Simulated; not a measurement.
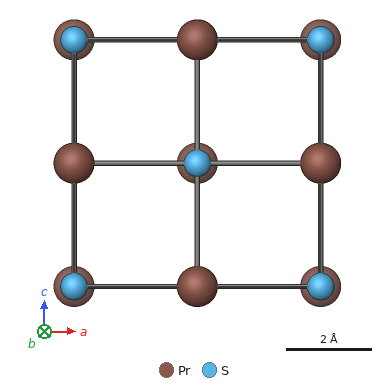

Structure drawing (ball-and-stick), viewed along the b axis. The frame is the conventional unit cell; atoms at its boundary are shown with their periodic copies.

Cell constants: a = 5.833 Å, b = 5.833 Å, c = 5.833 Å, α = 90.00°, β = 90.00°, γ = 90.00°.

The composition is PrS.

Question: Give the crystal system and centring.

Answer: Face-centred cubic.

Question: How many neighbours does Pr have, and of what kind?

Answer: Each Pr has six S in an octahedral arrangement at about 2.9 Å.

Question: What extended units do the bonds make?

Answer: The bonds build a three-dimensional framework.

The structure was taken from a structure type known for this compound. The cell was then strained or its atoms displaced on purpose. An electronic-structure calculation with the program was run on it.

Run time: the PBE+U single point behind this (2 atoms in its input) took 14 s of wall time on 2 threads of Arm Neoverse V2, with a peak memory of 0.5 GiB. The host was shared, so the time is rough. The program was a development build.
